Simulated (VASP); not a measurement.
**MgO: exact exchange and RPA correlation**

Wanted: where the RPA puts the energy minimum of MgO. The scan starts from a database cell, scaled to the smallest volume of the series. The cell is of the rock-salt type, one of the forms listed for this formula. The start is a computed cell from the Materials Project.

Method: LDA; plane waves and PAW (Mg_GW, O_GW), in the first sound run; inputs show where later runs differ, in VASP 6.6.1.

## Step 1: Starting point

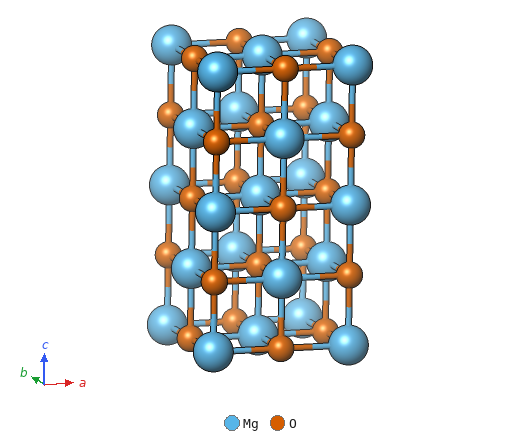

Start, viewed slightly off an axis; magnesium blue, oxygen orange. 1×1×2 cells are drawn. This picture shows the conventional cell, with its axes. Some periodic images of atoms are drawn too.

## Step 2: Orbitals, volume ratio 0.92

RPA gives no stress here, so the energy is scanned over volumes, at one cutoff and mesh. Volumes are given as ratios to a reference cell, and this first cell is that cell scaled to 0.92. Each point starts from LDA orbitals, tightly converged.

File INCAR:

```
SYSTEM = MgO
PREC = Accurate
ENCUT = 560
EDIFF = 1E-08
NELM = 100
ISMEAR = 0
SIGMA = 0.05
LREAL = .FALSE.
ALGO = Normal
GGA = CA
NBANDS = 10
LORBIT = 11
LWAVE = .TRUE.
LCHARG = .FALSE.
KPAR = 4
```

File POSCAR:

```
MgO
1.0
    0.0000000000      2.0395201231      2.0395201231
    2.0395201231      0.0000000000      2.0395201231
    2.0395201231      2.0395201231      0.0000000000
Mg O
1 1
Direct
    0.0000000000      0.0000000000      0.0000000000
    0.5000000000      0.5000000000      0.5000000000
```

File KPOINTS:

```
Automatic mesh
0
Gamma
7 7 7
0 0 0
```

Potentials, in the order of the species: Mg_GW and O_GW (LDA family, release 64).

The run is started by

```sh
$ mpirun -np 4 vasp_std
```

What it wrote:

```text
[banner, memory and clock lines left out]
running    4 mpi-ranks, on    1 nodes
 distrk:  each k-point on    1 cores,    4 groups
 distr:  one band on    1 cores,    1 groups

 POSCAR found type information on POSCAR MgO
 POSCAR found :  2 types and       2 ions
 LDA part: xc-table for (Slater(with rela. corr.)+CA(PZ))
 , standard interpolation
 POSCAR, INCAR and KPOINTS ok, starting setup
 FFT: planning ... GRIDC
 FFT: planning ... GRID_SOFT
 FFT: planning ... GRID
 WAVECAR not read
 entering main loop
       N       E                     dE             d eps       ncg     rms          rms(c)
DAV:   1     0.399095797728E+02    0.39910E+02   -0.54404E+03   464   0.820E+02
DAV:   2    -0.129310381500E+02   -0.52841E+02   -0.45937E+02   428   0.242E+02
DAV:   3    -0.148880006575E+02   -0.19570E+01   -0.19518E+01   554   0.450E+01
DAV:   4    -0.148991484763E+02   -0.11148E-01   -0.11146E-01   494   0.315E+00
DAV:   5    -0.148992909651E+02   -0.14249E-03   -0.14249E-03   530   0.354E-01    0.709E+00
DAV:   6    -0.133571146081E+02    0.15422E+01   -0.84363E+00   576   0.320E+01    0.219E+00
DAV:   7    -0.133142205509E+02    0.42894E-01   -0.37484E-02   464   0.316E+00    0.128E+00
DAV:   8    -0.132891753874E+02    0.25045E-01   -0.24443E-02   440   0.310E+00    0.136E-01
DAV:   9    -0.132890510078E+02    0.12438E-03   -0.50070E-04   538   0.341E-01    0.538E-02
DAV:  10    -0.132890435469E+02    0.74608E-05   -0.17469E-05   448   0.365E-02    0.489E-03
DAV:  11    -0.132890429854E+02    0.56155E-06   -0.26854E-06   614   0.177E-02    0.124E-03
DAV:  12    -0.132890429755E+02    0.99265E-08   -0.51522E-08   452   0.171E-03
   1 F= -.13289043E+02 E0= -.13289043E+02  d E =-.917202E-19
 writing wavefunctions
```

Wall time 2.2 s (4 MPI ranks of Intel Xeon Platinum 8375C at 2.90GHz (Ice Lake), shared host); peak memory 0.46 GiB.

The logs omit lines about the potential files and the build; timing stands in the text.

From OUTCAR (step 2):

```text
ion  position               nearest neighbor table
   1  0.000  0.000  0.000-   2 2.04   2 2.04   2 2.04   2 2.04   2 2.04   2 2.04
   2  0.500  0.500  0.500-   1 2.04   1 2.04   1 2.04   1 2.04   1 2.04   1 2.04

  LATTYP: Found a face centered cubic cell.
 ALAT       =     4.0790402462

 Subroutine GETGRP returns: Found 48 space group operations
 (whereof 48 operations were pure point group operations)

The static configuration has the point symmetry O_h .

 Found     20 irreducible k-points:

   k-points           NKPTS =     20   k-points in BZ     NKDIM =     20   number of bands    NBANDS=     10

   dimension x,y,z NGX =    24 NGY =   24 NGZ =   24
   dimension x,y,z NGXF=    48 NGYF=   48 NGZF=   48

   ENCUT  =  560.0 eV  41.16 Ry    6.42 a.u.   5.57  5.57  5.57*2*pi/ulx,y,z

   NELECT =       8.0000    total number of electrons

 k-points in reciprocal lattice and weights: Automatic mesh
   0.00000000  0.00000000  0.00000000       0.003
   0.14285714  0.00000000  0.00000000       0.023
   0.28571429  0.00000000  0.00000000       0.023
   0.42857143  0.00000000  0.00000000       0.023
   0.14285714  0.14285714  0.00000000       0.017
   0.28571429  0.14285714  0.00000000       0.070
   0.42857143  0.14285714  0.00000000       0.070
  -0.42857143  0.14285714  0.00000000       0.070
  -0.28571429  0.14285714  0.00000000       0.070
[...]
-0.42857143  0.42857143  0.14285714       0.070
  -0.28571429  0.42857143  0.14285714       0.070

 average (electrostatic) potential at core
       1 -34.0796       2 -70.0320

 E-fermi :   3.9424

 k-point     1 :       0.0000    0.0000    0.0000
  band No.  band energies     occupation
      1     -13.8973      2.00000
      2       3.6444      2.00000
      3       3.6444      2.00000
      4       3.6444      2.00000
      5       9.3011      0.00000
      6      19.6996      0.00000
      7      19.6996      0.00000
      8      19.6996      0.00000
      9      23.9881      0.00000
    ...

 k-point     2 :       0.1429    0.0000    0.0000
  band No.  band energies     occupation
      1     -13.6395      2.00000
      2       2.3913      2.00000
      3       3.4846      2.00000
      4       3.4846      2.00000
      5      10.4005      0.00000
      6      17.7309      0.00000
      7      20.2231      0.00000
      8      20.2231      0.00000
      9      24.7196      0.00000
    ...

 k-point     3 :       0.2857    0.0000    0.0000
  band No.  band energies     occupation
      1     -12.9925      2.00000
      2       0.2364      2.00000
      3       3.1472      2.00000
      4       3.1472      2.00000
      5      11.7777      0.00000
      6      16.5208      0.00000
      7      20.8320      0.00000
      8      20.8320      0.00000
      9      24.7305      0.00000
    ...

  Total        1.1447971      1.1447971      1.1447971     -0.0000000      0.0000000      0.0000000
  in kB      108.0998614    108.0998614    108.0998614     -0.0000000      0.0000000      0.0000000
  external PRESSURE =     108.0998614 kB  Pullay stress =       0.0000000 kB

  energy-cutoff  :      560.00
  volume of cell :       16.97
      direct lattice vectors                 reciprocal lattice vectors
     0.000000000  2.039520123  2.039520123    -0.245155708  0.245155708  0.245155708
     2.039520123  0.000000000  2.039520123     0.245155708 -0.245155708  0.245155708
     2.039520123  2.039520123  0.000000000     0.245155708  0.245155708 -0.245155708

 POSITION                                       TOTAL-FORCE (eV/Angst)
 -----------------------------------------------------------------------------------
      0.00000      0.00000      0.00000        -0.000000     -0.000000     -0.000000
      2.03952      2.03952      2.03952         0.000000      0.000000      0.000000
 -----------------------------------------------------------------------------------
    total drift:                               -0.000000     -0.000000      0.000000

  FREE ENERGIE OF THE ION-ELECTRON SYSTEM (eV)
  ---------------------------------------------------
  free  energy   TOTEN  =       -13.2890429755 eV

  energy  without entropy=      -13.2890429755  energy(sigma->0) =      -13.28904298

 total charge
# of ion       s       p       d       tot
------------------------------------------
    1        0.166   0.221   0.101   0.488
    2        1.499   3.540   0.000   5.039
--------------------------------------------------
tot          1.665   3.762   0.101   5.528

[... 3 further parts left out ...]
```

The gap is read on the k-mesh alone, so it is an upper bound where the band edges lie off the mesh.

A gap read on the k-mesh alone can miss the band edges.

Numbers from this step:

```
free energy (TOTEN)            : -13.29 eV
Fermi energy                   : 3.942 eV
pressure                       : 10.81 GPa
gap on the k-mesh              : 5.657 eV
least direct gap on the k-mesh : 5.657 eV
```

## Step 3: Exact exchange, volume ratio 0.92

This step: Hartree-Fock energy on LDA orbitals; plane waves and PAW (Mg_GW, O_GW) (VASP 6.6.1).

The Hartree-Fock energy is evaluated once on these orbitals (ALGO = Eigenval, NELM = 1), without letting them relax. It uses the mesh of the correlation step, and the total energy is their sum.

File INCAR:

```
SYSTEM = MgO
PREC = Accurate
ENCUT = 560
ISMEAR = 0
SIGMA = 0.05
LREAL = .FALSE.
GGA = CA
NBANDS = 10
ALGO = Eigenval
NELM = 1
LHFCALC = .TRUE.
AEXX = 1
ALDAC = 0
AGGAC = 0
PRECFOCK = Normal
LWAVE = .FALSE.
LCHARG = .FALSE.
```

POSCAR is that of step 2.

KPOINTS is that of step 2.

The run starts from files that an earlier step left in the folder.

The run is started by

```sh
$ mpirun -np 4 vasp_std
```

What it wrote:

```text
[banner, memory and clock lines left out]
running    4 mpi-ranks, on    1 nodes
 distrk:  each k-point on    4 cores,    1 groups
 distr:  one band on    1 cores,    4 groups

 POSCAR found type information on POSCAR MgO
 POSCAR found :  2 types and       2 ions
 LDA part: xc-table for (Slater(with rela. corr.)+CA(PZ))
 , standard interpolation
|                                                                             |
|           W    W    AA    RRRRR   N    N  II  N    N   GGGG   !!!           |
|           W    W   A  A   R    R  NN   N  II  NN   N  G    G  !!!           |
|           W    W  A    A  R    R  N N  N  II  N N  N  G       !!!           |
|           W WW W  AAAAAA  RRRRR   N  N N  II  N  N N  G  GGG   !            |
|           WW  WW  A    A  R   R   N   NN  II  N   NN  G    G                |
|           W    W  A    A  R    R  N    N  II  N    N   GGGG   !!!           |
|                                                                             |
|     The number of bands has been changed from the values supplied in        |
|     The orbitals not found in the WAVECAR file will be initialized with     |
|     random numbers, which is usually adequate. For correlated               |
|     calculations, however, you should redo the groundstate calculation.     |
|     I found NBANDS = 10. Now, NBANDS = 12.                                  |
|                                                                             |

 found WAVECAR, reading the header
  number of bands has changed, file:    10 present:    12
  trying to continue reading WAVECAR, but it might fail
 POSCAR, INCAR and KPOINTS ok, starting setup
 FFT: planning ... GRIDC
 FFT: planning ... GRID_SOFT
 FFT: planning ... GRID
 reading WAVECAR
 random initialization beyond band           10
 the WAVECAR file was read successfully
 initial charge from wavefunction
 entering main loop
       N       E                     dE             d eps       ncg     rms          rms(c)
EIG:   1    -0.210273125659E+02   -0.21027E+02    0.00000E+00     0   0.000E+00
   1 F= -.21027313E+02 E0= -.21027313E+02  d E =-.136161E-13
```

Wall time 37 s (4 MPI ranks); peak memory 0.46 GiB.

Parts of OUTCAR (step 3):

```text
The static configuration has the point symmetry O_h .

 Found     20 irreducible k-points:

   k-points           NKPTS =     20   k-points in BZ     NKDIM =    343   number of bands    NBANDS=     12

   NELECT =       8.0000    total number of electrons

  exchange ACFDT corr.  =        -0.00000000  see jH, gK, PRB 81, 115126

 E-fermi :   3.8874

 k-point     1 :       0.0000    0.0000    0.0000
  band No.  band energies     occupation
      1     -25.7929      2.00000
      2      -1.7730      2.00000
      3      -1.7730      2.00000
      4      -1.7730      2.00000
      5      14.6379      0.00000
      6      26.4565      0.00000
      7      26.4565      0.00000
      8      26.4565      0.00000
      9      31.0482      0.00000
    ...

 k-point     2 :       0.1429    0.0000    0.0000
  band No.  band energies     occupation
      1     -25.5048      2.00000
      2      -3.1300      2.00000
      3      -1.9819      2.00000
      4      -1.9819      2.00000
      5      15.8709      0.00000
      6      24.3794      0.00000
      7      27.0955      0.00000
      8      27.0955      0.00000
      9      32.2048      0.00000
    ...

 POSITION                                       TOTAL-FORCE (eV/Angst)
 -----------------------------------------------------------------------------------
      0.00000      0.00000      0.00000         0.000000      0.000000     -0.000000
      2.03952      2.03952      2.03952        -0.000000     -0.000000      0.000000
 -----------------------------------------------------------------------------------
    total drift:                               -0.000000     -0.000000      0.000000

  FREE ENERGIE OF THE ION-ELECTRON SYSTEM (eV)
  ---------------------------------------------------
  free  energy   TOTEN  =       -21.0273125659 eV

  energy  without entropy=      -21.0273125659  energy(sigma->0) =      -21.02731257

[... 7 parts as in an earlier step ...]

[... 5 further parts left out ...]
```

Numbers from this step:

| Quantity | Value |
| --- | --- |
| free energy (TOTEN) | -21.03 eV |

The Hartree-Fock energy on these orbitals is -10.5137 eV an atom.

## Step 4: Empty bands, volume ratio 0.92

This step: LDA; plane waves and PAW (Mg_GW, O_GW) (VASP 6.6.1).

ALGO = Exact makes the empty bands from the converged ground state in one step. LOPTICS writes the k-derivatives of the orbitals (WAVEDER), which give the long-wavelength limit of the screening.

File INCAR:

```
SYSTEM = MgO
PREC = Accurate
ENCUT = 560
ISMEAR = 0
SIGMA = 0.05
LREAL = .FALSE.
GGA = CA
NBANDS = 528
ALGO = Exact
NELM = 1
LWAVE = .TRUE.
LCHARG = .FALSE.
LOPTICS = .TRUE.
NEDOS = 1000
CSHIFT = 0.1
```

POSCAR is that of step 3.

KPOINTS is that of step 3.

The run is started by

```sh
$ mpirun -np 4 vasp_std
```

What it wrote:

```text
[banner, memory and clock lines left out]
running    4 mpi-ranks, on    1 nodes
 distrk:  each k-point on    4 cores,    1 groups
 distr:  one band on    1 cores,    4 groups

 POSCAR found type information on POSCAR MgO
 POSCAR found :  2 types and       2 ions
 LDA part: xc-table for (Slater(with rela. corr.)+CA(PZ))
 , standard interpolation
 found WAVECAR, reading the header
  number of bands has changed, file:    10 present:   528
  trying to continue reading WAVECAR, but it might fail
 POSCAR, INCAR and KPOINTS ok, starting setup
 FFT: planning ... GRIDC
 FFT: planning ... GRID_SOFT
 FFT: planning ... GRID
 reading WAVECAR
 random initialization beyond band           10
 the WAVECAR file was read successfully
 initial charge from wavefunction
 entering main loop
       N       E                     dE             d eps       ncg     rms          rms(c)
DIA:   1    -0.132890429771E+02   -0.13289E+02    0.00000E+00     0   0.000E+00
   1 F= -.13289043E+02 E0= -.13289043E+02  d E =-.374777E-44
 writing wavefunctions
 optical routines
 imaginary and real dielectric function
 recalculating local potential from charge density
 direction            1
 direction            2
 direction            3
```

The job ended after 5.2 s (4 MPI ranks; peak memory 0.64 GiB; 18 s of CPU time).

OUTCAR, selected parts (step 4):

```text
The static configuration has the point symmetry O_h .

 Found     20 irreducible k-points:

   k-points           NKPTS =     20   k-points in BZ     NKDIM =     20   number of bands    NBANDS=    528

   NELECT =       8.0000    total number of electrons

 E-fermi :   4.1290

 k-point     1 :       0.0000    0.0000    0.0000
  band No.  band energies     occupation
      1     -13.8974      2.00000
      2       3.6442      2.00000
      3       3.6442      2.00000
      4       3.6442      2.00000
      5       9.3011      0.00000
      6      19.6996      0.00000
      7      19.6996      0.00000
      8      19.6996      0.00000
      9      23.9882      0.00000
    ...

 k-point     2 :       0.1429    0.0000    0.0000
  band No.  band energies     occupation
      1     -13.6396      2.00000
      2       2.3912      2.00000
      3       3.4844      2.00000
      4       3.4844      2.00000
      5      10.4004      0.00000
      6      17.7309      0.00000
      7      20.2232      0.00000
      8      20.2232      0.00000
      9      24.7196      0.00000
    ...

  Total        1.1466906      1.1466906      1.1466906      0.0000000      0.0000000      0.0000000
  in kB      108.2786563    108.2786563    108.2786563      0.0000000      0.0000000      0.0000000
  external PRESSURE =     108.2786563 kB  Pullay stress =       0.0000000 kB

 POSITION                                       TOTAL-FORCE (eV/Angst)
 -----------------------------------------------------------------------------------
      0.00000      0.00000      0.00000        -0.000000      0.000000     -0.000000
      2.03952      2.03952      2.03952         0.000000     -0.000000      0.000000
 -----------------------------------------------------------------------------------
    total drift:                               -0.000000     -0.000000      0.000000

  FREE ENERGIE OF THE ION-ELECTRON SYSTEM (eV)
  ---------------------------------------------------
  free  energy   TOTEN  =       -13.2890429771 eV

  energy  without entropy=      -13.2890429771  energy(sigma->0) =      -13.28904298

 plasma frequency squared (from intraband transitions) (eV^2)
  --------------------------------------------------------------------------------------
       0.000      -0.000       0.000
      -0.000       0.000      -0.000
       0.000      -0.000       0.000

[... 7 parts as in an earlier step ...]

[... 5 further parts left out ...]
```

WAVECAR now holds 528 bands for 8 electrons. Its independent-particle dielectric tensor has xx, yy, zz = 3.2, 3.2, 3.2 on this mesh, which isn't tested for convergence in mesh or bands and lacks local fields.

(Continued in part 2 of 6.)

[Lines on the potential files, build, host, timing and source positions are cut from VASP's logs without a mark.]

[Logs are printed without paths, hosts, clocks, repeated set-up lines and the standing remarks that a program may print on its own settings, such as how far it seeks lower states.]

[Hosts, paths, dates, database ids (printed as entryN), source tags and the programs' standing remarks are cut or masked in the printed files.]

[Pressures printed for these runs are not shown converged in the cutoff: they can be off by several GPa and have the wrong sign.]
